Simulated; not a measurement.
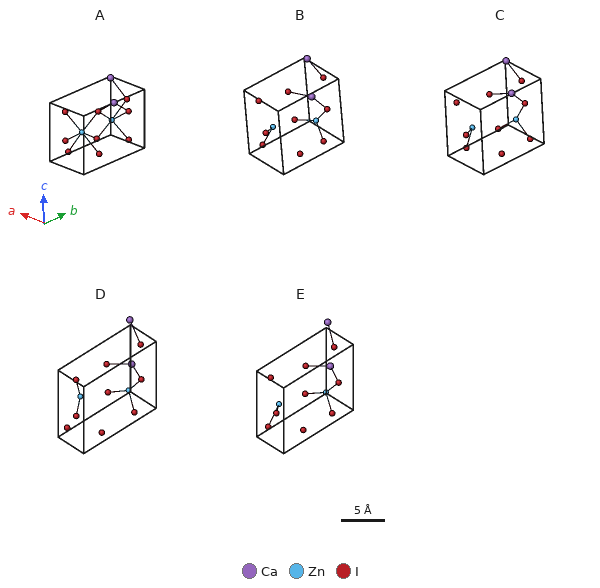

5 geometries from one relaxation of solid CaZnI4 (built on the NaHoF4-123 type type), in shuffled order. A ball-and-stick model of the cell of the calculation, seen from a free direction.

Case: shaken.

Level of theory: DFT, PBEsol, plane waves, PAW. (plane-wave cutoff 420 eV; k-point mesh 4 × 2 × 2; occupations fermi dirac; smearing width 0.05 eV; no spin polarisation; cell and atoms relaxed; force threshold 0.01 eV/Å; at most 120 steps)

Order the frames from highest to lowest energy.

A, C, B, E, D. They are steps 0, 10, 21, 49, 70, at +4.399 eV per cell of the calculation, +1.141 eV per cell of the calculation, +0.640 eV per cell of the calculation, +0.414 eV per cell of the calculation relative to the last. Over 62 accepted moves (70 points after the start) the energy falls by 4.399 eV per cell of the calculation. The largest force component goes from 1.1 to 0.0087 eV/Å. The pressure goes from 0.05 to 0.00 GPa. The line search rejected the trial steps at points 27, 29, 45, 56, 62 of the run, counted from 0. At 3 points the geometry stayed and the basis and grid were re-selected for the new cell (energy shift of 88.0 meV per cell of the calculation at most each time). An I atom moves most relative to the cell: 1.59 Å roughly along [−1 −1 3]. Largest moves by element: I 1.59 Å, Zn 1.39 Å, Ca 1.38 Å. The drawn cell changes as follows: a 5.322 → 4.459 Å (−16.2 %), b 10.647 → 13.584 Å (+27.6 %), c 7.460 → 8.086 Å (+8.4 %), α 90.0° → 78.1°, β 88.4° → 74.4°, γ 89.9° → 81.1°; the volume changes by +8.6 %. Among the contacts that change: I–Zn 3.288 → 6.234 Å, Ca–I 6.169 → 3.329 Å, Ca–I 3.124 → 5.665 Å, I–Zn 3.018 → 5.291 Å. New near contacts form: Ca–I (6.17 → 3.33 Å). Near contacts open: Ca–I (3.12 → 5.66 Å), Ca–I (3.26 → 4.60 Å), Ca–I (3.28 → 5.30 Å), Ca–I (3.40 → 5.31 Å). Bond angles that change, for instance: I–Ca–I 179.6° → 98.4°, I–Ca–I 109.8° → 173.3°, I–Ca–I 107.0° → 158.1°. The space group stays P1 (No. 1).

A run of the PBEsol relaxation behind this (12 atoms in its input) needed 3.4 min on one NVIDIA H100 GPU, with 2 threads of AMD EPYC 7R13 (Zen 3). The host was shared with other jobs. The program was a development build.
